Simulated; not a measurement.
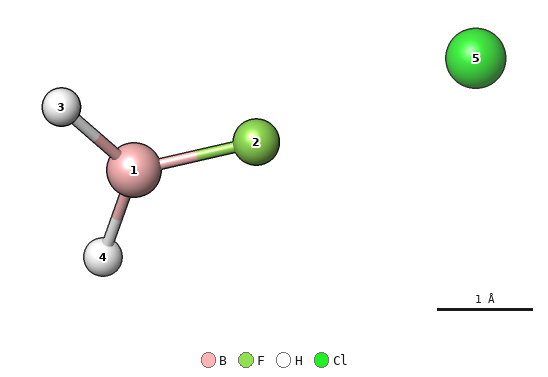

Figure 1. The input geometry (ball-and-stick view, seen at an oblique angle; atoms are numbered from 1 in the order of the input).

**BH$_{2}$ClF: molecular dynamics (part 1 of 5)**

BH$_{2}$ClF, multiplicity 2, computed with UKS B3LYP-D4/def2-SVP.

It belongs to a series of runs on one base structure; here: dynamics from the highest image of the converged band. Figures and captions count atoms from 1; the log counts them from 0 in places.

### The input
```yaml
crystal:
  periodic: [false, false, false]
  atoms:
    - { symbol: B, position_ang: [0.038846, 0.046289, -0.090748] }
    - { symbol: F, position_ang: [0.332624, 0.355294, 1.161783] }
    - { symbol: H, position_ang: [0.933573, -0.372871, -0.784607] }
    - { symbol: H, position_ang: [-1.097631, 0.212165, -0.461186] }
    - { symbol: Cl, position_ang: [-0.207413, -0.240879, 3.924758] }
magnetization:
  spin_polarized: true
  initial_magnetization: 1
basis:
  gaussian: { orbitals: def2-SVP }
hamiltonian:
  xc: b3lyp
  dispersion: d4
md:
  timestep: 0.5
  n_steps: 172
  ensemble: nve
  temperature: 100.0
  initial_velocities: maxwell_boltzmann
  seed: 11273
```

Run on 1 thread of Arm Neoverse V2, 24 GiB of memory available, shared host.

Command:
```bash
dft run input.yaml --threads 1 --pin off --max-ram 2048MiB --backend cpu --events-out ev --progress --plain --runs-dir out
```

### Output
```
Engine: dft, aarch64-unknown-linux-gnu
Functional definition: B3LYP
  parameter a0 = 0.2
  parameter ax = 0.72
  parameter ac = 0.81
  exchange = (1 - a0 - ax)*slater_x + ax*b88_x + a0*exact_x
  correlation = (1 - ac)*vwn_rpa_c + ac*lyp_c
581 factors; integrals over basis functions are off by at most 4.0e-4 eV
mean field evaluation 1: about -15940.6161 eV, gradient 1.6e1 eV
mean field evaluation 2: about -15940.0037 eV, gradient 2.3e1 eV
mean field evaluation 4: about -15941.4999 eV, gradient 4.2e-1 eV
mean field evaluation 8: about -15941.5233 eV, gradient 2.3e-2 eV
mean field evaluation 16: about -15941.5236 eV, gradient 5.0e-3 eV
mean field evaluation 32: about -15941.5236 eV, gradient 5.0e-5 eV
mean field -15941.52356840 eV, -585.8401855859 hartree, gradient 1.5e-7 eV, S^2 0.751754; 4 other end points of the search recorded, 0 dependent functions left out
the calculation of the forces begins
reference -15941.52379007 eV, -585.8401937321 hartree; 17, 16 occupied and 39, 40 virtual orbitals, 581 factors
md step     0: t =     0.00 fs  T =   100.0 K  F+E_penalty+E_count = -15941.58740976 eV  E_kin = 0.038778 eV  conserved = -15941.54863176 eV  (157 SCF iters)
these checks for a lower state are left out or cut short: starts, cluster_reference, orbital_swaps, neighbouring_geometries, increment
581 factors; integrals over basis functions are off by at most 4.0e-4 eV
mean field evaluation 64: about -15941.5224 eV, gradient 2.1e-5 eV
mean field -15941.52243383 eV, -585.8401438913 hartree, gradient 7.3e-6 eV, S^2 0.751754; 0 other end points of the search recorded, 0 dependent functions left out
the calculation of the forces begins
reference -15941.52265519 eV, -585.8401520259 hartree; 17, 16 occupied and 39, 40 virtual orbitals, 581 factors
md step     1: t =     0.50 fs  T =    97.1 K  F+E_penalty+E_count = -15941.58626382 eV  E_kin = 0.037639 eV  conserved = -15941.54862489 eV  (52 SCF iters)
[... from here on the SCF iterations and repeated set-up lines of each step are left out, up to the last step ...]
md step     2: t =     1.00 fs  T =    88.1 K  F+E_penalty+E_count = -15941.58273751 eV  E_kin = 0.034156 eV  conserved = -15941.54858119 eV  (48 SCF iters)
md step     3: t =     1.50 fs  T =    74.9 K  F+E_penalty+E_count = -15941.57755273 eV  E_kin = 0.029044 eV  conserved = -15941.54850857 eV  (88 SCF iters)
md step     4: t =     2.00 fs  T =    60.5 K  F+E_penalty+E_count = -15941.57187329 eV  E_kin = 0.023448 eV  conserved = -15941.54842544 eV  (88 SCF iters)
md step     5: t =     2.50 fs  T =    48.1 K  F+E_penalty+E_count = -15941.56701384 eV  E_kin = 0.018658 eV  conserved = -15941.54835611 eV  (95 SCF iters)
md step     6: t =     3.00 fs  T =    40.6 K  F+E_penalty+E_count = -15941.56406319 eV  E_kin = 0.015741 eV  conserved = -15941.54832227 eV  (88 SCF iters)
md step     7: t =     3.50 fs  T =    39.2 K  F+E_penalty+E_count = -15941.56355141 eV  E_kin = 0.015217 eV  conserved = -15941.54833424 eV  (87 SCF iters)
md step     8: t =     4.00 fs  T =    43.6 K  F+E_penalty+E_count = -15941.56529227 eV  E_kin = 0.016906 eV  conserved = -15941.54838656 eV  (87 SCF iters)
md step     9: t =     4.50 fs  T =    51.6 K  F+E_penalty+E_count = -15941.56846638 eV  E_kin = 0.020006 eV  conserved = -15941.54846051 eV  (88 SCF iters)
md step    10: t =     5.00 fs  T =    60.3 K  F+E_penalty+E_count = -15941.57190766 eV  E_kin = 0.023376 eV  conserved = -15941.54853204 eV  (101 SCF iters)
md step    11: t =     5.50 fs  T =    66.8 K  F+E_penalty+E_count = -15941.57447458 eV  E_kin = 0.025894 eV  conserved = -15941.54858079 eV  (103 SCF iters)
md step    12: t =     6.00 fs  T =    69.0 K  F+E_penalty+E_count = -15941.57536986 eV  E_kin = 0.026774 eV  conserved = -15941.54859591 eV  (89 SCF iters)
md step    13: t =     6.50 fs  T =    66.4 K  F+E_penalty+E_count = -15941.57431699 eV  E_kin = 0.025740 eV  conserved = -15941.54857731 eV  (93 SCF iters)
md step    14: t =     7.00 fs  T =    59.4 K  F+E_penalty+E_count = -15941.57157109 eV  E_kin = 0.023038 eV  conserved = -15941.54853308 eV  (88 SCF iters)
md step    15: t =     7.50 fs  T =    49.8 K  F+E_penalty+E_count = -15941.56779920 eV  E_kin = 0.019324 eV  conserved = -15941.54847558 eV  (91 SCF iters)
md step    16: t =     8.00 fs  T =    39.9 K  F+E_penalty+E_count = -15941.56388992 eV  E_kin = 0.015472 eV  conserved = -15941.54841765 eV  (91 SCF iters)
md step    17: t =     8.50 fs  T =    31.9 K  F+E_penalty+E_count = -15941.56074980 eV  E_kin = 0.012380 eV  conserved = -15941.54837016 eV  (93 SCF iters)
md step    18: t =     9.00 fs  T =    27.8 K  F+E_penalty+E_count = -15941.55912682 eV  E_kin = 0.010786 eV  conserved = -15941.54834116 eV  (98 SCF iters)
md step    19: t =     9.50 fs  T =    28.7 K  F+E_penalty+E_count = -15941.55948073 eV  E_kin = 0.011146 eV  conserved = -15941.54833502 eV  (87 SCF iters)
md step    20: t =    10.00 fs  T =    35.0 K  F+E_penalty+E_count = -15941.56190914 eV  E_kin = 0.013556 eV  conserved = -15941.54835281 eV  (87 SCF iters)
md step    21: t =    10.50 fs  T =    45.7 K  F+E_penalty+E_count = -15941.56612914 eV  E_kin = 0.017737 eV  conserved = -15941.54839230 eV  (90 SCF iters)
md step    22: t =    11.00 fs  T =    59.5 K  F+E_penalty+E_count = -15941.57151486 eV  E_kin = 0.023067 eV  conserved = -15941.54844792 eV  (85 SCF iters)
md step    23: t =    11.50 fs  T =    74.0 K  F+E_penalty+E_count = -15941.57719010 eV  E_kin = 0.028680 eV  conserved = -15941.54851054 eV  (87 SCF iters)
md step    24: t =    12.00 fs  T =    86.7 K  F+E_penalty+E_count = -15941.58217502 eV  E_kin = 0.033607 eV  conserved = -15941.54856850 eV  (100 SCF iters)
md step    25: t =    12.50 fs  T =    95.3 K  F+E_penalty+E_count = -15941.58557400 eV  E_kin = 0.036965 eV  conserved = -15941.54860884 eV  (88 SCF iters)
md step    26: t =    13.00 fs  T =    98.4 K  F+E_penalty+E_count = -15941.58677943 eV  E_kin = 0.038159 eV  conserved = -15941.54862016 eV  (87 SCF iters)
md step    27: t =    13.50 fs  T =    95.5 K  F+E_penalty+E_count = -15941.58564573 eV  E_kin = 0.037049 eV  conserved = -15941.54859651 eV  (87 SCF iters)
md step    28: t =    14.00 fs  T =    87.8 K  F+E_penalty+E_count = -15941.58257461 eV  E_kin = 0.034034 eV  conserved = -15941.54854103 eV  (98 SCF iters)
md step    29: t =    14.50 fs  T =    77.3 K  F+E_penalty+E_count = -15941.57845822 eV  E_kin = 0.029991 eV  conserved = -15941.54846732 eV  (88 SCF iters)
md step    30: t =    15.00 fs  T =    67.2 K  F+E_penalty+E_count = -15941.57446201 eV  E_kin = 0.026065 eV  conserved = -15941.54839686 eV  (85 SCF iters)
md step    31: t =    15.50 fs  T =    60.2 K  F+E_penalty+E_count = -15941.57169084 eV  E_kin = 0.023339 eV  conserved = -15941.54835204 eV  (85 SCF iters)
md step    32: t =    16.00 fs  T =    58.0 K  F+E_penalty+E_count = -15941.57084497 eV  E_kin = 0.022497 eV  conserved = -15941.54834747 eV  (101 SCF iters)
md step    33: t =    16.50 fs  T =    60.9 K  F+E_penalty+E_count = -15941.57199721 eV  E_kin = 0.023613 eV  conserved = -15941.54838375 eV  (91 SCF iters)
md step    34: t =    17.00 fs  T =    67.4 K  F+E_penalty+E_count = -15941.57458361 eV  E_kin = 0.026136 eV  conserved = -15941.54844731 eV  (104 SCF iters)
md step    35: t =    17.50 fs  T =    75.0 K  F+E_penalty+E_count = -15941.57760999 eV  E_kin = 0.029094 eV  conserved = -15941.54851644 eV  (100 SCF iters)
md step    36: t =    18.00 fs  T =    81.0 K  F+E_penalty+E_count = -15941.57998532 eV  E_kin = 0.031415 eV  conserved = -15941.54856988 eV  (101 SCF iters)
md step    37: t =    18.50 fs  T =    83.2 K  F+E_penalty+E_count = -15941.58085159 eV  E_kin = 0.032258 eV  conserved = -15941.54859393 eV  (91 SCF iters)
md step    38: t =    19.00 fs  T =    80.5 K  F+E_penalty+E_count = -15941.57980197 eV  E_kin = 0.031217 eV  conserved = -15941.54858519 eV  (90 SCF iters)
md step    39: t =    19.50 fs  T =    73.2 K  F+E_penalty+E_count = -15941.57694220 eV  E_kin = 0.028393 eV  conserved = -15941.54854914 eV  (90 SCF iters)
md step    40: t =    20.00 fs  T =    62.7 K  F+E_penalty+E_count = -15941.57281226 eV  E_kin = 0.024316 eV  conserved = -15941.54849661 eV  (88 SCF iters)
md step    41: t =    20.50 fs  T =    51.0 K  F+E_penalty+E_count = -15941.56822139 eV  E_kin = 0.019782 eV  conserved = -15941.54843976 eV  (107 SCF iters)
md step    42: t =    21.00 fs  T =    40.4 K  F+E_penalty+E_count = -15941.56405583 eV  E_kin = 0.015666 eV  conserved = -15941.54838982 eV  (100 SCF iters)
md step    43: t =    21.50 fs  T =    32.9 K  F+E_penalty+E_count = -15941.56110185 eV  E_kin = 0.012747 eV  conserved = -15941.54835487 eV  (90 SCF iters)
md step    44: t =    22.00 fs  T =    29.8 K  F+E_penalty+E_count = -15941.55991181 eV  E_kin = 0.011572 eV  conserved = -15941.54834015 eV  (88 SCF iters)
md step    45: t =    22.50 fs  T =    31.9 K  F+E_penalty+E_count = -15941.56071933 eV  E_kin = 0.012372 eV  conserved = -15941.54834753 eV  (94 SCF iters)
md step    46: t =    23.00 fs  T =    38.8 K  F+E_penalty+E_count = -15941.56340702 eV  E_kin = 0.015031 eV  conserved = -15941.54837596 eV  (85 SCF iters)
md step    47: t =    23.50 fs  T =    49.3 K  F+E_penalty+E_count = -15941.56752440 eV  E_kin = 0.019103 eV  conserved = -15941.54842142 eV  (92 SCF iters)
md step    48: t =    24.00 fs  T =    61.6 K  F+E_penalty+E_count = -15941.57235594 eV  E_kin = 0.023879 eV  conserved = -15941.54847653 eV  (90 SCF iters)
md step    49: t =    24.50 fs  T =    73.5 K  F+E_penalty+E_count = -15941.57703960 eV  E_kin = 0.028508 eV  conserved = -15941.54853151 eV  (97 SCF iters)
md step    50: t =    25.00 fs  T =    82.9 K  F+E_penalty+E_count = -15941.58072682 eV  E_kin = 0.032152 eV  conserved = -15941.54857449 eV  (90 SCF iters)
md step    51: t =    25.50 fs  T =    88.1 K  F+E_penalty+E_count = -15941.58276746 eV  E_kin = 0.034173 eV  conserved = -15941.54859448 eV  (87 SCF iters)
md step    52: t =    26.00 fs  T =    88.4 K  F+E_penalty+E_count = -15941.58288037 eV  E_kin = 0.034296 eV  conserved = -15941.54858425 eV  (86 SCF iters)
md step    53: t =    26.50 fs  T =    84.4 K  F+E_penalty+E_count = -15941.58125972 eV  E_kin = 0.032716 eV  conserved = -15941.54854400 eV  (85 SCF iters)
md step    54: t =    27.00 fs  T =    77.6 K  F+E_penalty+E_count = -15941.57856405 eV  E_kin = 0.030081 eV  conserved = -15941.54848331 eV  (86 SCF iters)
md step    55: t =    27.50 fs  T =    70.5 K  F+E_penalty+E_count = -15941.57576058 eV  E_kin = 0.027341 eV  conserved = -15941.54841988 eV  (84 SCF iters)
md step    56: t =    28.00 fs  T =    65.7 K  F+E_penalty+E_count = -15941.57384811 eV  E_kin = 0.025474 eV  conserved = -15941.54837417 eV  (84 SCF iters)
md step    57: t =    28.50 fs  T =    64.9 K  F+E_penalty+E_count = -15941.57354126 eV  E_kin = 0.025180 eV  conserved = -15941.54836170 eV  (103 SCF iters)
md step    58: t =    29.00 fs  T =    68.7 K  F+E_penalty+E_count = -15941.57503305 eV  E_kin = 0.026647 eV  conserved = -15941.54838654 eV  (84 SCF iters)
md step    59: t =    29.50 fs  T =    76.1 K  F+E_penalty+E_count = -15941.57793303 eV  E_kin = 0.029493 eV  conserved = -15941.54843959 eV  (83 SCF iters)
md step    60: t =    30.00 fs  T =    84.8 K  F+E_penalty+E_count = -15941.58140590 eV  E_kin = 0.032903 eV  conserved = -15941.54850277 eV  (96 SCF iters)
md step    61: t =    30.50 fs  T =    92.6 K  F+E_penalty+E_count = -15941.58444918 eV  E_kin = 0.035893 eV  conserved = -15941.54855648 eV  (95 SCF iters)
md step    62: t =    31.00 fs  T =    97.0 K  F+E_penalty+E_count = -15941.58619717 eV  E_kin = 0.037611 eV  conserved = -15941.54858657 eV  (87 SCF iters)
md step    63: t =    31.50 fs  T =    96.9 K  F+E_penalty+E_count = -15941.58614504 eV  E_kin = 0.037557 eV  conserved = -15941.54858781 eV  (88 SCF iters)
md step    64: t =    32.00 fs  T =    92.0 K  F+E_penalty+E_count = -15941.58423825 eV  E_kin = 0.035675 eV  conserved = -15941.54856326 eV  (92 SCF iters)
md step    65: t =    32.50 fs  T =    83.3 K  F+E_penalty+E_count = -15941.58083217 eV  E_kin = 0.032311 eV  conserved = -15941.54852138 eV  (88 SCF iters)
md step    66: t =    33.00 fs  T =    72.4 K  F+E_penalty+E_count = -15941.57656522 eV  E_kin = 0.028093 eV  conserved = -15941.54847240 eV  (102 SCF iters)
md step    67: t =    33.50 fs  T =    61.3 K  F+E_penalty+E_count = -15941.57219901 eV  E_kin = 0.023773 eV  conserved = -15941.54842582 eV  (87 SCF iters)
md step    68: t =    34.00 fs  T =    51.8 K  F+E_penalty+E_count = -15941.56846640 eV  E_kin = 0.020077 eV  conserved = -15941.54838894 eV  (88 SCF iters)
md step    69: t =    34.50 fs  T =    45.3 K  F+E_penalty+E_count = -15941.56595070 eV  E_kin = 0.017584 eV  conserved = -15941.54836693 eV  (103 SCF iters)
md step    70: t =    35.00 fs  T =    42.9 K  F+E_penalty+E_count = -15941.56500233 eV  E_kin = 0.016640 eV  conserved = -15941.54836234 eV  (101 SCF iters)
md step    71: t =    35.50 fs  T =    44.7 K  F+E_penalty+E_count = -15941.56569468 eV  E_kin = 0.017319 eV  conserved = -15941.54837561 eV  (101 SCF iters)
md step    72: t =    36.00 fs  T =    50.1 K  F+E_penalty+E_count = -15941.56781733 eV  E_kin = 0.019412 eV  conserved = -15941.54840490 eV  (83 SCF iters)
md step    73: t =    36.50 fs  T =    57.9 K  F+E_penalty+E_count = -15941.57090859 eV  E_kin = 0.022463 eV  conserved = -15941.54844549 eV  (101 SCF iters)
md step    74: t =    37.00 fs  T =    66.6 K  F+E_penalty+E_count = -15941.57433119 eV  E_kin = 0.025841 eV  conserved = -15941.54849027 eV  (101 SCF iters)
md step    75: t =    37.50 fs  T =    74.4 K  F+E_penalty+E_count = -15941.57738875 eV  E_kin = 0.028859 eV  conserved = -15941.54852995 eV  (86 SCF iters)
md step    76: t =    38.00 fs  T =    79.7 K  F+E_penalty+E_count = -15941.57947339 eV  E_kin = 0.030919 eV  conserved = -15941.54855472 eV  (102 SCF iters)
md step    77: t =    38.50 fs  T =    81.6 K  F+E_penalty+E_count = -15941.58021808 eV  E_kin = 0.031661 eV  conserved = -15941.54855687 eV  (97 SCF iters)
md step    78: t =    39.00 fs  T =    80.1 K  F+E_penalty+E_count = -15941.57961274 eV  E_kin = 0.031079 eV  conserved = -15941.54853390 eV  (102 SCF iters)
md step    79: t =    39.50 fs  T =    76.2 K  F+E_penalty+E_count = -15941.57803721 eV  E_kin = 0.029546 eV  conserved = -15941.54849084 eV  (102 SCF iters)
md step    80: t =    40.00 fs  T =    71.5 K  F+E_penalty+E_count = -15941.57617782 eV  E_kin = 0.027738 eV  conserved = -15941.54844017 eV  (84 SCF iters)
md step    81: t =    40.50 fs  T =    68.2 K  F+E_penalty+E_count = -15941.57483137 eV  E_kin = 0.026433 eV  conserved = -15941.54839843 eV  (95 SCF iters)
md step    82: t =    41.00 fs  T =    67.7 K  F+E_penalty+E_count = -15941.57465043 eV  E_kin = 0.026270 eV  conserved = -15941.54838015 eV  (97 SCF iters)
md step    83: t =    41.50 fs  T =    71.0 K  F+E_penalty+E_count = -15941.57592135 eV  E_kin = 0.027529 eV  conserved = -15941.54839186 eV  (85 SCF iters)
md step    84: t =    42.00 fs  T =    77.5 K  F+E_penalty+E_count = -15941.57846512 eV  E_kin = 0.030036 eV  conserved = -15941.54842928 eV  (98 SCF iters)
md step    85: t =    42.50 fs  T =    85.7 K  F+E_penalty+E_count = -15941.58170211 eV  E_kin = 0.033223 eV  conserved = -15941.54847943 eV  (99 SCF iters)
md step    86: t =    43.00 fs  T =    93.7 K  F+E_penalty+E_count = -15941.58484966 eV  E_kin = 0.036323 eV  conserved = -15941.54852636 eV  (84 SCF iters)
md step    87: t =    43.50 fs  T =    99.6 K  F+E_penalty+E_count = -15941.58716689 eV  E_kin = 0.038610 eV  conserved = -15941.54855735 eV  (87 SCF iters)
md step    88: t =    44.00 fs  T =   102.1 K  F+E_penalty+E_count = -15941.58815361 eV  E_kin = 0.039587 eV  conserved = -15941.54856651 eV  (100 SCF iters)
md step    89: t =    44.50 fs  T =   100.8 K  F+E_penalty+E_count = -15941.58764629 eV  E_kin = 0.039091 eV  conserved = -15941.54855501 eV  (88 SCF iters)
md step    90: t =    45.00 fs  T =    96.1 K  F+E_penalty+E_count = -15941.58580621 eV  E_kin = 0.037278 eV  conserved = -15941.54852867 eV  (89 SCF iters)
md step    91: t =    45.50 fs  T =    89.1 K  F+E_penalty+E_count = -15941.58303341 eV  E_kin = 0.034538 eV  conserved = -15941.54849492 eV  (87 SCF iters)
md step    92: t =    46.00 fs  T =    81.0 K  F+E_penalty+E_count = -15941.57985192 eV  E_kin = 0.031391 eV  conserved = -15941.54846059 eV  (92 SCF iters)
md step    93: t =    46.50 fs  T =    73.2 K  F+E_penalty+E_count = -15941.57680078 eV  E_kin = 0.028370 eV  conserved = -15941.54843083 eV  (103 SCF iters)
md step    94: t =    47.00 fs  T =    66.9 K  F+E_penalty+E_count = -15941.57434805 eV  E_kin = 0.025939 eV  conserved = -15941.54840951 eV  (50 SCF iters)
md step    95: t =    47.50 fs  T =    63.0 K  F+E_penalty+E_count = -15941.57282858 eV  E_kin = 0.024429 eV  conserved = -15941.54839915 eV  (51 SCF iters)
md step    96: t =    48.00 fs  T =    61.9 K  F+E_penalty+E_count = -15941.57240313 eV  E_kin = 0.024002 eV  conserved = -15941.54840111 eV  (51 SCF iters)
md step    97: t =    48.50 fs  T =    63.5 K  F+E_penalty+E_count = -15941.57303720 eV  E_kin = 0.024622 eV  conserved = -15941.54841520 eV  (50 SCF iters)
md step    98: t =    49.00 fs  T =    67.2 K  F+E_penalty+E_count = -15941.57450390 eV  E_kin = 0.026064 eV  conserved = -15941.54843961 eV  (104 SCF iters)
md step    99: t =    49.50 fs  T =    72.1 K  F+E_penalty+E_count = -15941.57641665 eV  E_kin = 0.027946 eV  conserved = -15941.54847015 eV  (90 SCF iters)
md step   100: t =    50.00 fs  T =    76.8 K  F+E_penalty+E_count = -15941.57829822 eV  E_kin = 0.029798 eV  conserved = -15941.54850051 eV  (101 SCF iters)
md step   101: t =    50.50 fs  T =    80.4 K  F+E_penalty+E_count = -15941.57968235 eV  E_kin = 0.031159 eV  conserved = -15941.54852321 eV  (87 SCF iters)
md step   102: t =    51.00 fs  T =    81.7 K  F+E_penalty+E_count = -15941.58023154 eV  E_kin = 0.031700 eV  conserved = -15941.54853111 eV  (104 SCF iters)
md step   103: t =    51.50 fs  T =    80.8 K  F+E_penalty+E_count = -15941.57984244 eV  E_kin = 0.031322 eV  conserved = -15941.54852066 eV  (101 SCF iters)
md step   104: t =    52.00 fs  T =    77.9 K  F+E_penalty+E_count = -15941.57869811 eV  E_kin = 0.030205 eV  conserved = -15941.54849356 eV  (89 SCF iters)
md step   105: t =    52.50 fs  T =    74.2 K  F+E_penalty+E_count = -15941.57723723 eV  E_kin = 0.028780 eV  conserved = -15941.54845748 eV  (96 SCF iters)
md step   106: t =    53.00 fs  T =    71.2 K  F+E_penalty+E_count = -15941.57603251 eV  E_kin = 0.027608 eV  conserved = -15941.54842411 eV  (87 SCF iters)
```

The B3LYP-D4/def2-SVP dynamics run behind this (5 atoms in its input) took 9.6 min of wall time on one thread of Arm Neoverse V2. The machine was shared, so the time is rough. The program was a development build.
